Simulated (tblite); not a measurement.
# C$_{6}$H$_{10}$FNSi: geometry relaxation (part 4 of 4)

Continued. System: C$_{6}$H$_{10}$FNSi. Method: GFN2-xTB geometry optimisation, gas phase (tblite 0.8.0). It belongs to a series of runs on one base structure; here: H on C replaced by propynyl.

Geometry of the input (Å):
```
C  4.2222  -0.1325  0.1157
C  2.7496  -0.2640  -0.1175
C  1.5817  -0.3809  -0.2920
C  0.1572  -0.5124  -0.5270
C  -0.5484  0.8181  -0.5572
Si -2.0366  -0.3379  -0.4120
C  -3.5324  0.3619  0.3642
F  -4.5040  0.4162  -0.6317
N  -0.6602  -0.7911  0.6641
H  4.7816  -0.4800  -0.7653
H  4.4135  0.9079  0.3741
H  4.5399  -0.8001  0.9567
H  -0.1579  -1.1792  -1.3338
H  -0.5239  1.3233  -1.5470
H  -0.3906  1.4732  0.3136
H  -2.1912  -1.2656  -1.5166
H  -3.9667  -0.3580  1.1205
H  -3.4515  1.3548  0.8004
H  -0.4923  -0.1446  1.4709
```

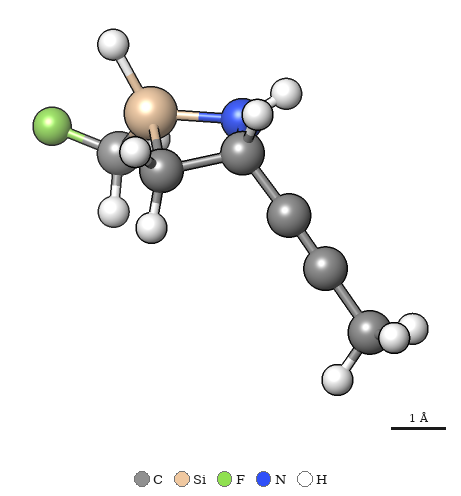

Figure 1. The geometry at step 100 of the log (ball-and-stick view, seen at a tilt).

Trajectory as extended XYZ, continued
```
19
Properties=species:S:1:pos:R:3:forces:R:3 step=90 energy=-741.71643
C     3.7640    0.2603    0.7435    0.0020  -0.0070   0.0070
C     2.5055   -0.1159    0.1390   -0.0220  -0.0050  -0.0060
C     1.4750   -0.4296   -0.3885    0.0060   0.0070  -0.0030
C     0.2044   -0.7427   -1.0056   -0.0080   0.0000  -0.0090
C    -0.5927    0.4969   -1.4594   -0.0220   0.0030   0.0040
Si   -2.0914   -0.2213   -0.5178    0.0020   0.0010   0.0040
C    -2.8915    0.6581    0.9818    0.0050   0.0000   0.0020
F    -4.1736    1.0554    0.6565   -0.0030   0.0070  -0.0070
N    -0.7923   -1.2431   -0.0552    0.0070   0.0050   0.0050
H     4.5796    0.0712    0.0467    0.0270   0.0060  -0.0020
H     3.7513    1.3199    0.9976    0.0110   0.0030   0.0020
H     3.9331   -0.3185    1.6506   -0.0040  -0.0100   0.0120
H     0.3628   -1.4471   -1.8331    0.0150   0.0010  -0.0050
H    -0.6752    0.5844   -2.5366   -0.0090  -0.0010  -0.0150
H    -0.1621    1.4150   -1.0708   -0.0130   0.0020   0.0050
H    -3.1721   -0.7248   -1.3761   -0.0010   0.0030   0.0050
H    -2.9894   -0.0139    1.8365    0.0020  -0.0020   0.0070
H    -2.3648    1.5569    1.3086    0.0030  -0.0100  -0.0150
H    -0.6804   -2.1520    0.3624    0.0030  -0.0040   0.0110
19
Properties=species:S:1:pos:R:3:forces:R:3 step=93 energy=-741.71672
C     3.7629    0.2584    0.7450    0.0060  -0.0030  -0.0020
C     2.5031   -0.1153    0.1396    0.0150   0.0030   0.0010
C     1.4751   -0.4273   -0.3936    0.0010   0.0030  -0.0030
C     0.2033   -0.7417   -1.0084    0.0040   0.0100   0.0000
C    -0.5961    0.4974   -1.4609   -0.0010   0.0080  -0.0100
Si   -2.0908   -0.2223   -0.5164   -0.0080  -0.0310  -0.0150
C    -2.8900    0.6572    0.9822   -0.0100  -0.0070  -0.0070
F    -4.1708    1.0565    0.6537   -0.0030   0.0080   0.0040
N    -0.7894   -1.2408   -0.0532   -0.0030  -0.0060   0.0080
H     4.5794    0.0699    0.0477    0.0020   0.0000   0.0140
H     3.7534    1.3183    0.9999    0.0000  -0.0080   0.0010
H     3.9314   -0.3211    1.6524   -0.0080  -0.0040  -0.0070
H     0.3601   -1.4472   -1.8351    0.0120   0.0040  -0.0060
H    -0.6780    0.5894   -2.5384   -0.0110  -0.0130   0.0070
H    -0.1671    1.4152   -1.0693   -0.0080   0.0010   0.0030
H    -3.1690   -0.7307   -1.3757   -0.0010   0.0080   0.0140
H    -2.9898   -0.0130    1.8383    0.0010   0.0060   0.0000
H    -2.3608    1.5553    1.3051    0.0040   0.0050   0.0020
H    -0.6769   -2.1490    0.3670    0.0080   0.0150  -0.0040
19
Properties=species:S:1:pos:R:3:forces:R:3 step=95 energy=-741.71693
C     3.7594    0.2582    0.7485    0.0010   0.0010  -0.0060
C     2.5001   -0.1141    0.1404    0.0230   0.0030  -0.0060
C     1.4746   -0.4257   -0.3981    0.0040   0.0060   0.0020
C     0.2028   -0.7411   -1.0125    0.0140   0.0040   0.0080
C    -0.5994    0.4969   -1.4641    0.0110  -0.0090  -0.0030
Si   -2.0903   -0.2255   -0.5156   -0.0030  -0.0080  -0.0010
C    -2.8848    0.6571    0.9838   -0.0090   0.0020  -0.0100
F    -4.1648    1.0602    0.6557   -0.0010  -0.0010   0.0100
N    -0.7871   -1.2422   -0.0545    0.0020   0.0040  -0.0110
H     4.5778    0.0710    0.0531   -0.0040  -0.0090   0.0140
H     3.7506    1.3180    1.0038   -0.0050  -0.0070   0.0050
H     3.9252   -0.3222    1.6559   -0.0060  -0.0030  -0.0100
H     0.3599   -1.4461   -1.8400    0.0080   0.0080   0.0060
H    -0.6813    0.5863   -2.5419   -0.0180  -0.0030   0.0140
H    -0.1714    1.4156   -1.0730   -0.0090  -0.0040  -0.0040
H    -3.1705   -0.7309   -1.3713   -0.0200  -0.0070  -0.0030
H    -2.9846   -0.0111    1.8417   -0.0040   0.0120  -0.0070
H    -2.3531    1.5550    1.3032    0.0060   0.0000   0.0060
H    -0.6729   -2.1503    0.3651    0.0110   0.0100  -0.0040
19
Properties=species:S:1:pos:R:3:forces:R:3 step=98 energy=-741.71744
C     3.7491    0.2595    0.7587    0.0000  -0.0010   0.0040
C     2.4949   -0.1108    0.1397    0.0380   0.0060  -0.0070
C     1.4751   -0.4224   -0.4091   -0.0350   0.0050  -0.0010
C     0.2036   -0.7401   -1.0232    0.0110  -0.0070   0.0000
C    -0.6060    0.4933   -1.4734   -0.0060  -0.0210   0.0330
Si   -2.0904   -0.2329   -0.5157    0.0100   0.0300   0.0160
C    -2.8694    0.6599    0.9869    0.0110   0.0180   0.0010
F    -4.1489    1.0714    0.6682   -0.0040  -0.0040   0.0050
N    -0.7825   -1.2474   -0.0641    0.0110   0.0140  -0.0220
H     4.5744    0.0736    0.0724    0.0090  -0.0120  -0.0140
H     3.7391    1.3180    1.0173   -0.0080   0.0070   0.0090
H     3.9063   -0.3241    1.6649   -0.0070  -0.0090   0.0110
H     0.3617   -1.4416   -1.8538    0.0120  -0.0010   0.0190
H    -0.6943    0.5750   -2.5505   -0.0160   0.0210  -0.0090
H    -0.1830    1.4157   -1.0861   -0.0020  -0.0050  -0.0180
H    -3.1808   -0.7351   -1.3578   -0.0280  -0.0210  -0.0180
H    -2.9665   -0.0034    1.8486   -0.0110  -0.0050  -0.0030
H    -2.3291    1.5550    1.3015    0.0030  -0.0070  -0.0100
H    -0.6629   -2.1543    0.3554    0.0130  -0.0070   0.0040
19
Properties=species:S:1:pos:R:3:forces:R:3 step=100 energy=-741.71792
C     3.7433    0.2583    0.7660    0.0100  -0.0020   0.0120
C     2.4934   -0.1081    0.1371    0.0520   0.0110   0.0000
C     1.4764   -0.4165   -0.4180   -0.0680   0.0030  -0.0080
C     0.2055   -0.7376   -1.0316   -0.0080  -0.0010  -0.0050
C    -0.6127    0.4907   -1.4798   -0.0170  -0.0010   0.0210
Si   -2.0910   -0.2384   -0.5152    0.0000   0.0120   0.0010
C    -2.8597    0.6623    0.9877    0.0160   0.0050   0.0150
F    -4.1385    1.0798    0.6760   -0.0100   0.0070  -0.0060
N    -0.7772   -1.2489   -0.0714   -0.0020  -0.0070  -0.0030
H     4.5743    0.0723    0.0867    0.0070  -0.0070  -0.0180
H     3.7328    1.3158    1.0286   -0.0040   0.0070   0.0060
H     3.8913   -0.3291    1.6712   -0.0040  -0.0080   0.0170
H     0.3666   -1.4379   -1.8622    0.0060  -0.0100   0.0090
H    -0.7091    0.5731   -2.5561   -0.0010   0.0100  -0.0110
H    -0.1953    1.4164   -1.0951    0.0120   0.0010  -0.0150
H    -3.1888   -0.7465   -1.3469   -0.0020  -0.0100  -0.0040
H    -2.9566    0.0034    1.8523   -0.0070  -0.0240   0.0060
H    -2.3112    1.5535    1.2982    0.0000   0.0120  -0.0130
H    -0.6533   -2.1535    0.3527    0.0190   0.0010  -0.0030
19
Properties=species:S:1:pos:R:3:forces:R:3 step=103 energy=-741.71846
C     3.7533    0.2504    0.7632    0.0070   0.0000  -0.0020
C     2.5016   -0.1054    0.1320    0.0110   0.0000  -0.0030
C     1.4771   -0.4027   -0.4159   -0.0250   0.0090   0.0030
C     0.2067   -0.7278   -1.0279   -0.0170   0.0030   0.0000
C    -0.6195    0.4950   -1.4772    0.0020   0.0110  -0.0160
Si   -2.0936   -0.2427   -0.5136   -0.0100  -0.0160  -0.0110
C    -2.8696    0.6608    0.9837   -0.0030  -0.0140  -0.0030
F    -4.1465    1.0784    0.6632   -0.0060   0.0070  -0.0030
N    -0.7720   -1.2415   -0.0650   -0.0140  -0.0160   0.0020
H     4.5832    0.0606    0.0823   -0.0060   0.0020   0.0100
H     3.7475    1.3074    1.0294    0.0110  -0.0060   0.0050
H     3.8944   -0.3420    1.6669    0.0060   0.0040   0.0010
H     0.3725   -1.4303   -1.8555   -0.0090  -0.0070  -0.0040
H    -0.7143    0.5821   -2.5542    0.0000  -0.0150   0.0110
H    -0.2075    1.4228   -1.0916    0.0100   0.0050  -0.0010
H    -3.1869   -0.7681   -1.3433    0.0190   0.0060   0.0100
H    -2.9731    0.0027    1.8486    0.0040  -0.0030   0.0010
H    -2.3214    1.5526    1.2912    0.0020   0.0160   0.0110
H    -0.6417   -2.1431    0.3639    0.0180   0.0110  -0.0100
19
Properties=species:S:1:pos:R:3:forces:R:3 step=105 energy=-741.71864
C     3.7575    0.2474    0.7623   -0.0060  -0.0020  -0.0040
C     2.5047   -0.1035    0.1299   -0.0140  -0.0070  -0.0030
C     1.4765   -0.3963   -0.4140    0.0020   0.0100   0.0080
C     0.2062   -0.7229   -1.0257   -0.0030  -0.0020   0.0000
C    -0.6226    0.4974   -1.4764    0.0030   0.0000  -0.0040
Si   -2.0952   -0.2452   -0.5134    0.0030   0.0000   0.0030
C    -2.8733    0.6602    0.9820   -0.0050   0.0010  -0.0070
F    -4.1496    1.0784    0.6580    0.0000  -0.0030   0.0030
N    -0.7707   -1.2392   -0.0624   -0.0060  -0.0020  -0.0100
H     4.5865    0.0556    0.0814    0.0020   0.0030   0.0050
H     3.7548    1.3038    1.0303    0.0130  -0.0040   0.0050
H     3.8964   -0.3472    1.6650    0.0040   0.0060  -0.0010
H     0.3729   -1.4254   -1.8534   -0.0060  -0.0060   0.0010
H    -0.7152    0.5809   -2.5537   -0.0060  -0.0030   0.0060
H    -0.2123    1.4264   -1.0915    0.0010   0.0000  -0.0060
H    -3.1861   -0.7766   -1.3407    0.0090   0.0020   0.0000
H    -2.9784    0.0020    1.8469    0.0010   0.0090  -0.0040
H    -2.3266    1.5536    1.2894    0.0000  -0.0050   0.0110
H    -0.6350   -2.1400    0.3659    0.0090   0.0020  -0.0010
19
Properties=species:S:1:pos:R:3:forces:R:3 step=108 energy=-741.71875
C     3.7539    0.2477    0.7655   -0.0030  -0.0010   0.0020
C     2.5023   -0.1026    0.1299   -0.0030   0.0010   0.0060
C     1.4747   -0.3940   -0.4158   -0.0010   0.0010   0.0000
C     0.2055   -0.7230   -1.0292    0.0060  -0.0010   0.0000
C    -0.6247    0.4963   -1.4794   -0.0010  -0.0050   0.0040
Si   -2.0948   -0.2464   -0.5129    0.0030   0.0050   0.0030
C    -2.8685    0.6617    0.9829    0.0020   0.0060   0.0070
F    -4.1448    1.0815    0.6622   -0.0030  -0.0020   0.0000
N    -0.7705   -1.2423   -0.0669    0.0020   0.0000  -0.0070
H     4.5849    0.0566    0.0872    0.0040  -0.0020  -0.0060
H     3.7530    1.3036    1.0353    0.0010   0.0020   0.0000
H     3.8915   -0.3469    1.6683   -0.0020  -0.0020   0.0000
H     0.3732   -1.4253   -1.8570    0.0020   0.0000   0.0020
H    -0.7213    0.5768   -2.5561   -0.0040   0.0020  -0.0060
H    -0.2137    1.4266   -1.0980   -0.0010  -0.0020  -0.0060
H    -3.1884   -0.7772   -1.3366    0.0050   0.0000  -0.0030
H    -2.9720    0.0043    1.8483   -0.0040  -0.0010   0.0030
H    -2.3198    1.5540    1.2905   -0.0010  -0.0050   0.0010
H    -0.6303   -2.1422    0.3618   -0.0010   0.0030   0.0010
```

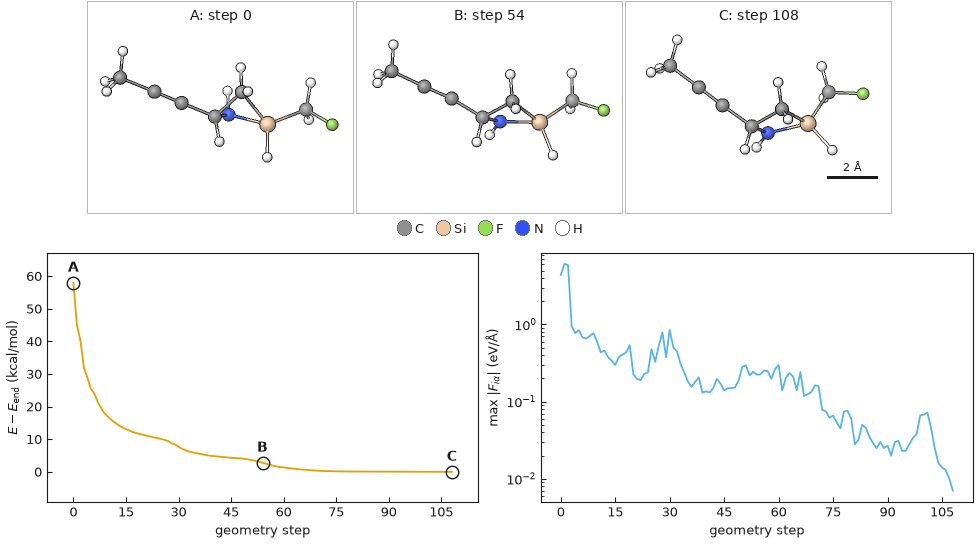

Figure 2. Frames of the relaxation (ball-and-stick view, seen at a tilt) above the curves, on which the letters mark them (steps are counted from 0).

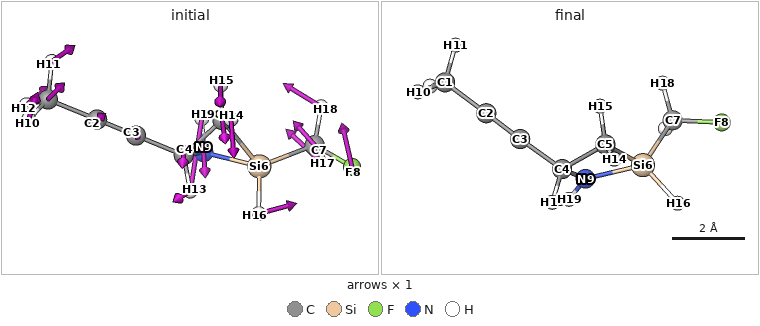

Figure 3. Before (left) and after (right) the relaxation, at one scale (ball-and-stick view, seen at a tilt). The pink arrows give the displacements, at true length. After 108 geometry steps the energy has fallen by 58.0 kcal/mol. Largest force component: 4.4 eV/Å at the start, 0.007 eV/Å at the end. H19 moves most after the best rigid fit: 2.30 Å. Largest moves by element: H 2.30 Å, F 1.53 Å, C 0.98 Å, N 0.87 Å, Si 0.15 Å. Among the contacts that change: Si6–N9 1.805 → 1.716 Å, Si6–C7 1.825 → 1.913 Å, C1–C2 1.497 → 1.447 Å, N9–H19 1.047 → 1.007 Å. Among the angles that change: Si6–N9–H19 115.2° → 137.5°, C4–N9–Si6 83.9° → 97.9°, C5–C4–N9 85.6° → 96.5°. (Atoms are counted from 1 in the order of the input.)

Time and hardware: the GFN2-xTB geometry optimisation behind this (19 atoms in its input) took 2.6 s on one thread of Intel Xeon at 2.5 GHz, with a peak memory of 0.18 GiB. The host was shared with other jobs, which can slow a run.
